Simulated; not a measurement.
# SiHClF (SMILES F[SiH]Cl): methods side by side

SiHClF has 4 atoms, charge 0, and is taken as a doublet. SMILES: `F[SiH]Cl`. The coordinates come from a GFN2-xTB relaxation.

```xyz
4

F    -0.9929   -0.3423    1.0625
Si   -0.2049   -0.2232   -0.3474
Cl    1.7326   -0.5466    0.0755
H    -0.5348    1.1122   -0.7905
```

Each level gives the energy change with the F1–Si2 bond stretched from 1.620 to 2.429 Å (eV). The values are calculated.

```json
{"level": "USVWN5/STO-3G", "kind": "LDA", "program": "unnamed code", "value (eV)": "3.60", "less FCI/STO-3G": "+0.75", "CPU time (all runs)": "2.9 s"}
{"level": "UPBE/STO-3G", "kind": "GGA", "program": "unnamed code", "value (eV)": "3.22", "less FCI/STO-3G": "+0.37", "CPU time (all runs)": "5 s"}
{"level": "U-r2SCAN/STO-3G", "kind": "meta-GGA", "program": "unnamed code", "value (eV)": "3.44", "less FCI/STO-3G": "+0.59", "CPU time (all runs)": "15 s"}
{"level": "UPBE0/STO-3G", "kind": "global hybrid", "program": "unnamed code", "value (eV)": "3.51", "less FCI/STO-3G": "+0.66", "CPU time (all runs)": "5.7 s"}
{"level": "U-wB97M-V/STO-3G", "kind": "range-separated hybrid", "program": "unnamed code", "value (eV)": "3.65", "less FCI/STO-3G": "+0.80", "CPU time (all runs)": "82 s"}
{"level": "U-wB97X/STO-3G", "kind": "range-separated hybrid", "program": "unnamed code", "value (eV)": "3.63", "less FCI/STO-3G": "+0.78", "CPU time (all runs)": "28 s"}
{"level": "UB2PLYP/STO-3G", "kind": "double hybrid", "program": "unnamed code", "value (eV)": "3.43", "less FCI/STO-3G": "+0.58", "CPU time (all runs)": "6.3 s"}
{"level": "UCCSDT/STO-3G", "kind": "coupled cluster or CI", "program": "unnamed code", "value (eV)": "2.85", "less FCI/STO-3G": "0.00", "CPU time (all runs)": "3.8 s"}
{"level": "FCI/STO-3G", "kind": "exact in the basis", "program": "unnamed code", "value (eV)": "2.85", "less FCI/STO-3G": "0.00", "CPU time (all runs)": "6.2 s"}
```

FCI/STO-3G is exact within its basis and frozen core, so for wave-function methods in that basis the difference is their error; functionals converge differently with the basis, so for them it is only a difference. The first shape isn't each level's own minimum. The values span 2.85 to 3.65 eV. Spin contamination of the reference (⟨S²⟩ at least 0.1 too high) touches UPBE0/STO-3G, U-wB97M-V/STO-3G, U-wB97X/STO-3G, UB2PLYP/STO-3G, UCCSDT/STO-3G. All rows use very small basis sets, so none should be taken for the real molecule's value. CPU times are rough (shared hosts).

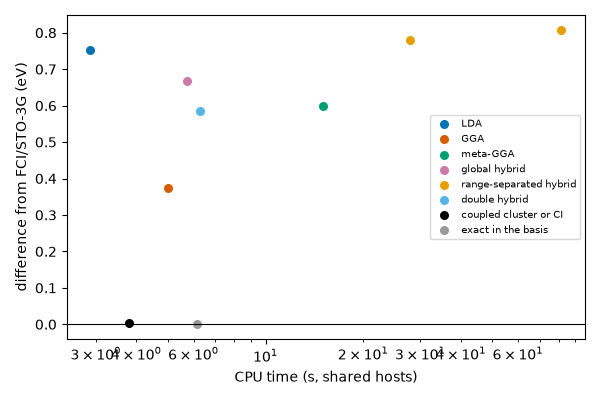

Difference from FCI/STO-3G against processor time, one point a level.

Hardware for the timed runs behind this: one thread of Arm Neoverse V1. The machines were shared, and the program was a development build.
